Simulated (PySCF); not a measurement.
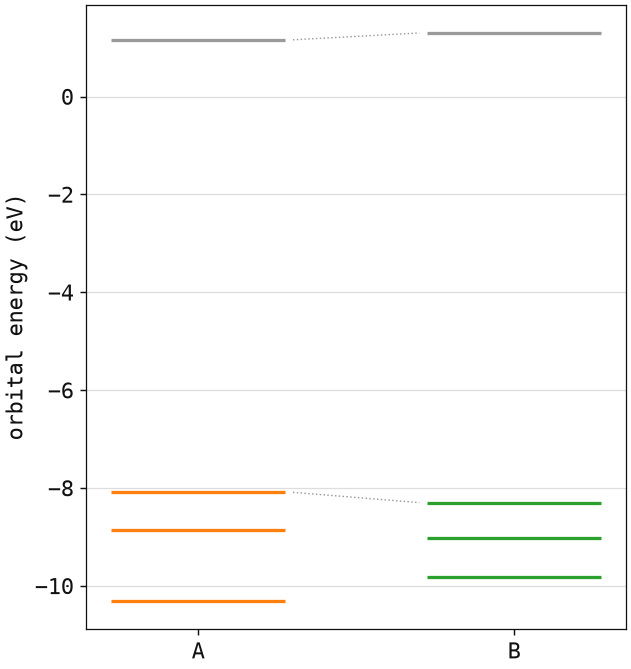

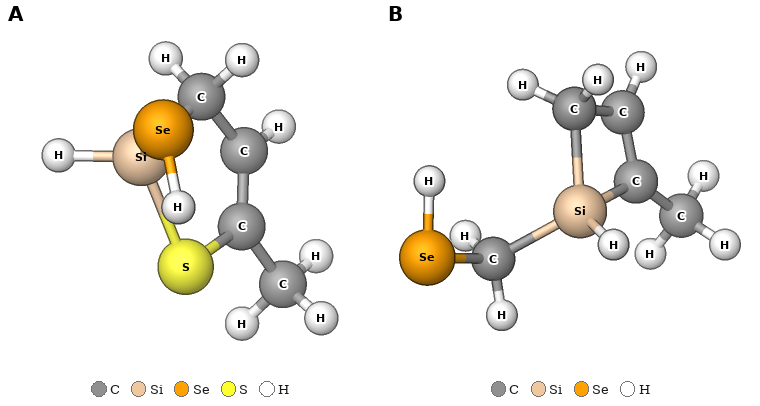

Related molecules: A is C₄H₈SSeSi, SMILES CC1=CC[Si@H]([SeH])S1; B is C₅H₁₀SeSi, SMILES CC1=CC[Si@H]1C[SeH]. Frontier orbital energies, ωB97X-D/def2-SVPD, PySCF, at a GFN2-xTB geometry (no frequency check); drawn are at most three filled levels and, in grey, the LUMO with any level within 0.03 eV of it; dotted lines join the HOMOs and the LUMOs.

Question: What does the change do to the frontier levels?

Answer: From A to B the HOMO falls by 0.21 eV and the LUMO rises by 0.14 eV, so the separation goes from 9.25 to 9.60 eV.

Caveats, for all or some of the runs: empty levels above zero depend strongly on the basis; one conformer of a flexible molecule; spin-orbit coupling is left out, and with Se it can shift these levels and split any degenerate set; the tight-binding geometry is rougher than a DFT one and adds to the error.

Time and hardware: of two timed runs behind this (TDDFT wB97X-D/def2-SVPD; inputs of 15 to 17 atoms), the shorter took 51 s of wall time and the longer 59 s, on one thread of Arm Neoverse V2. The hosts were shared, so the times are rough.
